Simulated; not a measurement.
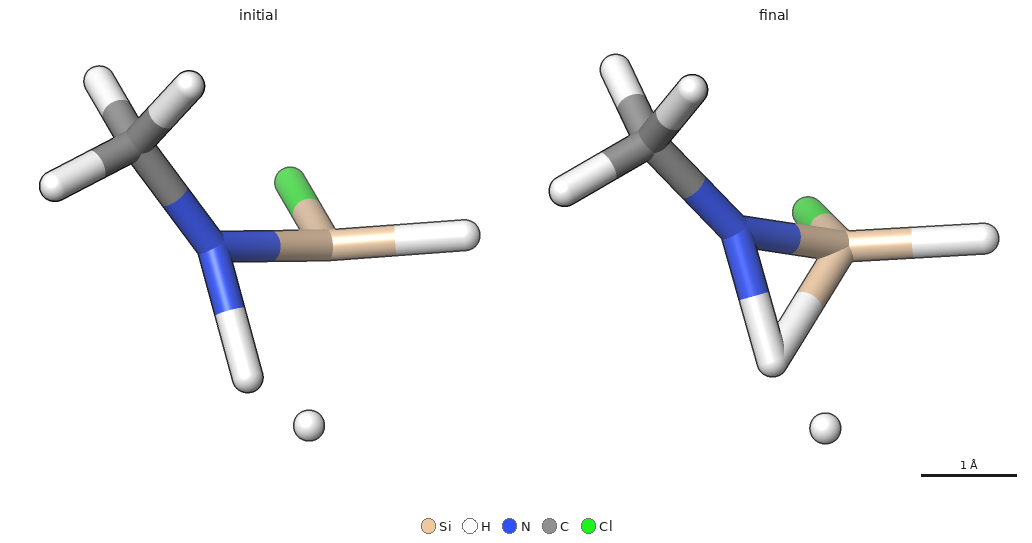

The structure of CH6ClNSi before (left) and after (right) a constrained relaxation, at one scale.

The picture is a stick view, seen from a free direction.

The reaction that was planned forms H2–H5 and breaks Si1–H2, N3–H5 (atoms numbered from 1 in input order).

Method: RKS PBE0-D4/def2-SVP. (held fixed: the distance between atoms 2 (H) and 5 (H), the distance between atoms 1 (Si) and 2 (H), the distance between atoms 3 (N) and 5 (H), counting from 1; force threshold 0.04 eV/Å; at most 150 steps)

Summarise the run.

Over 8 geometry steps the energy falls by 26.1 kJ/mol. The largest force component left free by the constraints goes from 1.3 to 0.025 eV/Å. The largest move after the best rigid fit is that of the Cl atom, 0.34 Å. By element the largest moves are Cl 0.34 Å, H 0.26 Å, N 0.19 Å, C 0.08 Å, Si 0.03 Å. Among the contacts that change: H–Si 2.078 → 1.823 Å, Cl–Si 2.027 → 2.060 Å, H–Si 1.455 → 1.486 Å, C–N 1.451 → 1.429 Å. Among the angles between lasting bonds that change: Si–N–C 130.5° → 143.5°, N–Si–H 134.3° → 128.6°, N–Si–Cl 119.9° → 123.2°.

The PBE0-D4/def2-SVP run behind this (10 atoms in its input) needed 9.5 s of wall time on 4 threads of Intel Xeon 6975P-C. The command was `dft run in.yaml --threads 4 --pin off --events-out ev --progress --plain --max-ram 9574MiB`. The host was shared, and the program was a development build.
